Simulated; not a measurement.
From C to Sn: the atomisation energy (no zero-point term)

Gas-phase molecules, one atom swapped for its congeners: Si(CH3)F3 (methyltrifluorosilane); Si(SiH3)F3; Si(SnH3)F3. The Ge member is missing. All are singlets with charge 0.

Shapes, held fixed at every level: PBE0-D4/def2-TZVP. Programs: an electronic-structure code. Values in eV.

```
               level  Si(CH3)F3  Si(SiH3)F3  Si(SnH3)F3
    SPW92/def2-TZVPP      40.17       35.05       32.68
   PBE-D4/def2-TZVPP      35.72       31.06       28.54
r2SCAN-D4/def2-TZVPP      35.48       31.07       28.50
  wB97M-V/def2-TZVPP      35.45       31.03       28.50
        MP2/def2-SVP      33.88       29.16       26.64
     CCSD/def2-TZVPP      34.19       29.93       27.54
  CCSD(T)/def2-TZVPP      34.63       30.31       27.95
```

At CCSD(T)/def2-TZVPP the atomisation energy falls at every step, from 34.63 to 27.95 eV. Every level shows the same order. For atoms past krypton def2 sets carry core potentials with scalar relativity. Outer-core shells of Sn are correlated in most correlated rows, in sets that cover them unevenly. Spin-orbit coupling, which grows down the group, is left out (summed over each molecule's free atoms 0.07, 0.09, 0.37 eV). Coupled cluster in double- or triple-zeta sets underbinds by a few per cent against its basis-set limit. CCSD also lacks the triples, which bind further.

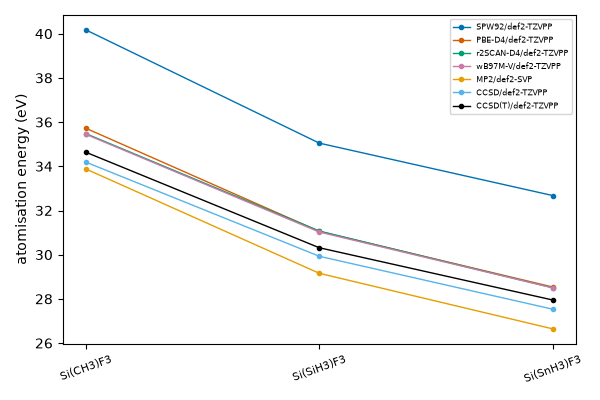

The trend along the series, level by level.

Time and hardware: 18 timed runs behind this (inputs of 8 atoms) took 0.85 s to 3.6 min of wall time each (median 4.3 s), on 2 to 4 threads of Arm Neoverse V2 (where recorded). For example: PBE-D4/def2-TZVPP single point (3 runs), 1.6 to 2.8 s each; CCSD(T)/def2-TZVPP single point (3 runs), 39 s to 3.6 min each. Each time covers all that its run computed. Some hosts were shared with other jobs. The program was a development build.
